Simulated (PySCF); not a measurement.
# Geometry relaxation, with input and output: C$_{3}$H$_{6}$FNSi

System: C$_{3}$H$_{6}$FNSi.
Method: PBE0-D3(BJ)/def2-SVP geometry optimisation, gas phase (PySCF 2.14.0).

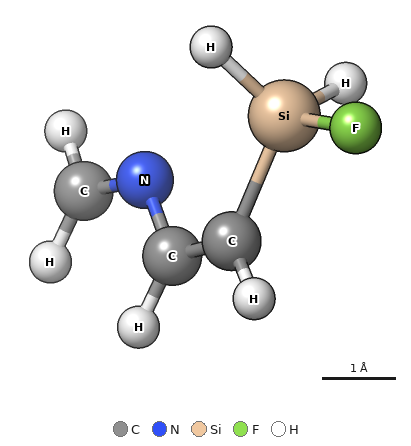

**Figure 1.** The input geometry (ball-and-stick view, seen at an oblique angle).

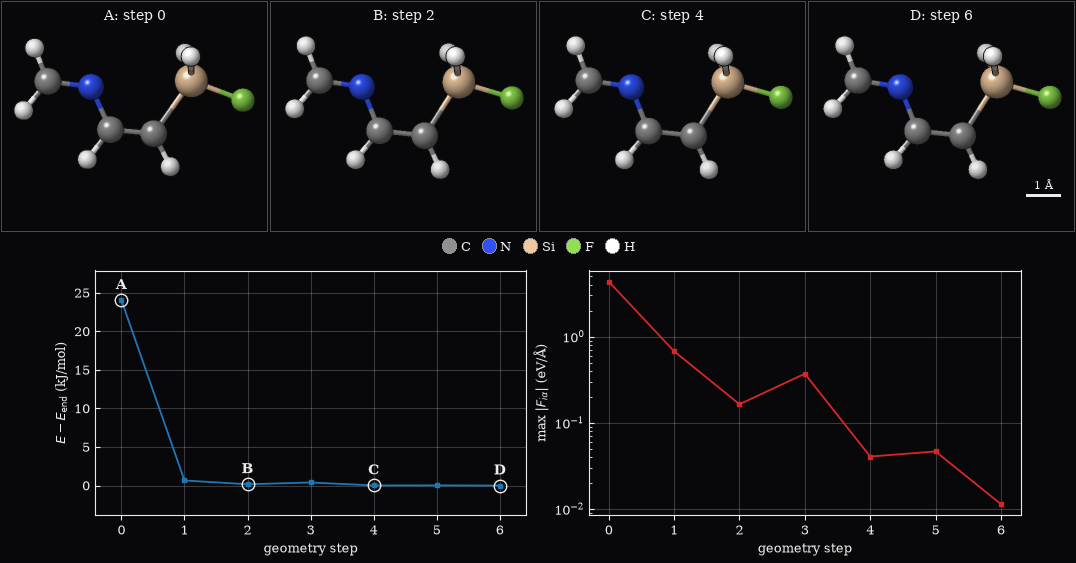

**Figure 2.** Frames of the relaxation (ball-and-stick view, seen on its broad side) above the curves, on which the letters mark them (steps are counted from 0).

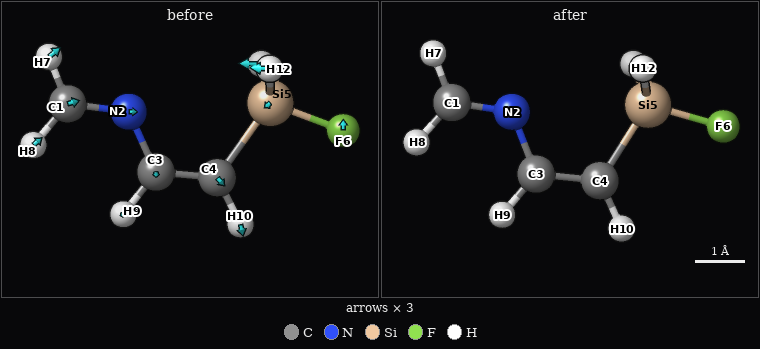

**Figure 3.** Before (left) and after (right) the relaxation, at one scale (ball-and-stick view, seen on its broad side). The teal arrows give the displacements, magnified 3 times. The largest move after the best rigid fit is that of H11, 0.17 Å. By element the largest moves are H 0.17 Å, C 0.09 Å, F 0.08 Å, N 0.07 Å, Si 0.06 Å. Distances before and after: C3–C4 1.284 → 1.342 Å, Si5–H11 1.437 → 1.488 Å, C1–H7 1.054 → 1.097 Å, C4–Si5 1.908 → 1.871 Å. Among the angles that change: Si5–C4–H10 117.9° → 123.3°, H11–Si5–H12 115.7° → 111.9°, C3–C4–Si5 120.2° → 116.5°. Over 6 geometry steps the energy falls by 24.0 kJ/mol. The largest force component goes from 4.3 to 0.011 eV/Å. (Atoms are counted from 1 in the order of the input.)

The input that produced these results follows, with the program's output.

Input file:
```
{"job": {"xc": "PBE0", "basis": "def2-SVP", "d3": "d3bj", "grid": 1, "shake": 0.01, "kind": "geom"}, "charge": 0, "multiplicity": 1}
C      2.207520    -0.932030    -0.359000
N      0.984210    -0.568040    -0.173720
C      0.621230     0.765750    -0.115470
C     -0.604080     1.081720     0.101950
Si    -1.926290    -0.279630     0.301540
F     -3.320450     0.522820     0.539620
H      2.431910    -1.960910    -0.407630
H      3.032490    -0.196270    -0.493290
H      1.425550     1.523640    -0.213210
H     -0.926920     2.117550     0.168510
H     -2.148120    -1.050400    -0.891040
H     -1.737370    -1.052470     1.532700
```

The first line tells a small driver script what to run in PySCF; the rest is the geometry in Å.

Command:
```bash
OMP_NUM_THREADS=1 python <driver script> task.json out
```

What the program printed:
```
step   0  E = -561.30481576  max force = 0.084393
step   1  E = -561.31372205  max force = 0.013130
step   2  E = -561.31390906  max force = 0.003191
step   3  E = -561.31382155  max force = 0.007211
step   4  E = -561.31396737  max force = 0.000790
step   5  E = -561.31396379  max force = 0.000904
step   6  E = -561.31397341  max force = 0.000221
optimisation converged
```

Trajectory as extended XYZ (Å, eV, eV/Å), 7 frames, from step=0 to step=6:
```
12
Properties=species:S:1:pos:R:3:forces:R:3 step=0 energy=-15273.88202
C     2.2075   -0.9320   -0.3590   -1.5842   2.4087   0.1547
N     0.9842   -0.5680   -0.1737    1.1024  -1.1192  -0.2257
C     0.6212    0.7658   -0.1155    4.0980  -0.3153  -0.4545
C    -0.6041    1.0817    0.1019   -4.3397   0.1534   0.6080
Si   -1.9263   -0.2796    0.3015    0.5802   1.2632   0.5108
F    -3.3205    0.5228    0.5396   -0.3137   0.2401   0.0296
H     2.4319   -1.9609   -0.4076    0.3961  -1.6080  -0.0373
H     3.0325   -0.1963   -0.4933   -0.1532  -0.1754   0.0576
H     1.4256    1.5236   -0.2132   -0.0674  -0.0900  -0.0774
H    -0.9269    2.1176    0.1685    0.0385   0.3092   0.0054
H    -2.1481   -1.0504   -0.8910    0.0412  -0.6785  -0.8092
H    -1.7374   -1.0525    1.5327    0.2018  -0.3882   0.2381
12
Properties=species:S:1:pos:R:3:forces:R:3 step=1 energy=-15274.12437
C     2.1079   -0.9390   -0.3777    0.0107  -0.3143  -0.0178
N     0.9200   -0.5463   -0.1592    0.1120  -0.0114  -0.0432
C     0.6364    0.8149   -0.1045   -0.6752   0.1140   0.1944
C    -0.6499    1.1560    0.1262    0.4555  -0.3048  -0.1141
Si   -1.8590   -0.2618    0.3239   -0.0358   0.1940  -0.0186
F    -3.3124    0.4520    0.5616   -0.0182  -0.0635   0.0209
H     2.3207   -2.0210   -0.4224   -0.0426   0.2072   0.0175
H     2.9579   -0.2500   -0.5329    0.0033   0.0624   0.0057
H     1.4491    1.5426   -0.2334    0.1326   0.0728  -0.0494
H    -0.9509    2.2039    0.1851    0.0116   0.0936   0.0008
H    -1.9954   -1.0893   -0.9023    0.0265  -0.0232  -0.0301
H    -1.5852   -1.0903    1.5256    0.0196  -0.0269   0.0339
12
Properties=species:S:1:pos:R:3:forces:R:3 step=2 energy=-15274.12946
C     2.1209   -0.9374   -0.3831   -0.0001   0.0379   0.0246
N     0.9289   -0.5582   -0.1645   -0.0642  -0.0542   0.0199
C     0.6259    0.7999   -0.0982   -0.0073   0.1222  -0.0149
C    -0.6522    1.1487    0.1258    0.0921  -0.1641  -0.0246
Si   -1.8726   -0.2548    0.3258   -0.0690   0.0560   0.0093
F    -3.3298    0.4499    0.5668    0.0200  -0.0414   0.0016
H     2.3540   -2.0095   -0.4309   -0.0440   0.0218  -0.0030
H     2.9588   -0.2294   -0.5266    0.0079   0.0193  -0.0075
H     1.4417    1.5301   -0.2343    0.0185   0.0076  -0.0025
H    -0.9403    2.2031    0.1812    0.0292  -0.0031   0.0028
H    -2.0011   -1.0860   -0.9009    0.0093   0.0005  -0.0042
H    -1.5950   -1.0847    1.5289    0.0076  -0.0024  -0.0013
12
Properties=species:S:1:pos:R:3:forces:R:3 step=3 energy=-15274.12708
C     2.1035   -0.9327   -0.3761    0.0347   0.0825   0.0014
N     0.9159   -0.5405   -0.1613    0.1122  -0.0054  -0.0187
C     0.6307    0.8219   -0.1006    0.1437  -0.1370  -0.0559
C    -0.6479    1.1451    0.1227   -0.2547   0.3708   0.0559
Si   -1.8620   -0.2618    0.3223    0.0373  -0.1034   0.0205
F    -3.3300    0.4133    0.5760    0.0451   0.0019  -0.0156
H     2.3119   -2.0057   -0.4218    0.0560  -0.1054  -0.0116
H     2.9508   -0.2341   -0.5204   -0.0229  -0.0319   0.0009
H     1.4493    1.5532   -0.2431   -0.0969  -0.0837   0.0323
H    -0.9409    2.1992    0.1820   -0.0201  -0.0299  -0.0024
H    -1.9774   -1.0900   -0.9092   -0.0175   0.0221   0.0096
H    -1.5647   -1.0962    1.5194   -0.0169   0.0192  -0.0164
12
Properties=species:S:1:pos:R:3:forces:R:3 step=4 energy=-15274.13104
C     2.1158   -0.9304   -0.3762   -0.0068  -0.0155  -0.0131
N     0.9236   -0.5509   -0.1620   -0.0180   0.0199  -0.0100
C     0.6243    0.8088   -0.1029    0.0406   0.0235   0.0120
C    -0.6534    1.1487    0.1234   -0.0294  -0.0009   0.0034
Si   -1.8668   -0.2604    0.3235   -0.0127  -0.0078   0.0133
F    -3.3301    0.4242    0.5768    0.0090  -0.0092  -0.0024
H     2.3367   -2.0038   -0.4238    0.0274  -0.0068   0.0038
H     2.9561   -0.2252   -0.5232   -0.0083  -0.0001   0.0054
H     1.4409    1.5384   -0.2408   -0.0064  -0.0027   0.0000
H    -0.9427    2.2027    0.1831    0.0057  -0.0052  -0.0090
H    -1.9909   -1.0856   -0.9080    0.0004   0.0037  -0.0024
H    -1.5742   -1.0949    1.5200   -0.0016   0.0012  -0.0012
12
Properties=species:S:1:pos:R:3:forces:R:3 step=5 energy=-15274.13095
C     2.1154   -0.9292   -0.3797    0.0230   0.0465   0.0123
N     0.9228   -0.5494   -0.1660    0.0118  -0.0451   0.0099
C     0.6244    0.8104   -0.1013   -0.0348  -0.0078  -0.0068
C    -0.6552    1.1474    0.1239    0.0158  -0.0137  -0.0026
Si   -1.8670   -0.2639    0.3249   -0.0009   0.0060  -0.0097
F    -3.3309    0.4200    0.5749    0.0006  -0.0055   0.0031
H     2.3499   -2.0005   -0.4269   -0.0433   0.0069  -0.0020
H     2.9520   -0.2189   -0.5205    0.0144   0.0040  -0.0063
H     1.4397    1.5410   -0.2369    0.0071   0.0048  -0.0030
H    -0.9463    2.2006    0.1814    0.0011   0.0064   0.0051
H    -1.9894   -1.0894   -0.9064    0.0011  -0.0014  -0.0022
H    -1.5760   -1.0964    1.5227    0.0041  -0.0012   0.0022
12
Properties=species:S:1:pos:R:3:forces:R:3 step=6 energy=-15274.13121
C     2.1164   -0.9269   -0.3794    0.0070   0.0057   0.0114
N     0.9235   -0.5486   -0.1658    0.0025  -0.0053   0.0094
C     0.6235    0.8109   -0.1013   -0.0085   0.0003  -0.0084
C    -0.6558    1.1473    0.1239   -0.0004  -0.0060   0.0000
Si   -1.8663   -0.2649    0.3246   -0.0019   0.0009  -0.0067
F    -3.3311    0.4166    0.5755    0.0001  -0.0038   0.0023
H     2.3445   -1.9993   -0.4258   -0.0058   0.0036  -0.0066
H     2.9548   -0.2187   -0.5210    0.0011   0.0027  -0.0031
H     1.4386    1.5420   -0.2373    0.0011   0.0023  -0.0016
H    -0.9472    2.2005    0.1817    0.0010   0.0018   0.0038
H    -1.9879   -1.0899   -0.9072    0.0006  -0.0009  -0.0012
H    -1.5738   -1.0975    1.5221    0.0031  -0.0012   0.0008
```

Summary:

| quantity | value |
| --- | --- |
| outcome | converged |
| total energy | −561.313973 hartree |
| dipole moment | 3.82 D |
| point group | Cs |
| hardware | 1 CPU thread, shared host |
| wall time | 35 s |
| peak memory | 0.48 GiB |

Hardware: one thread of Arm Neoverse V1. The machine was shared with other jobs.
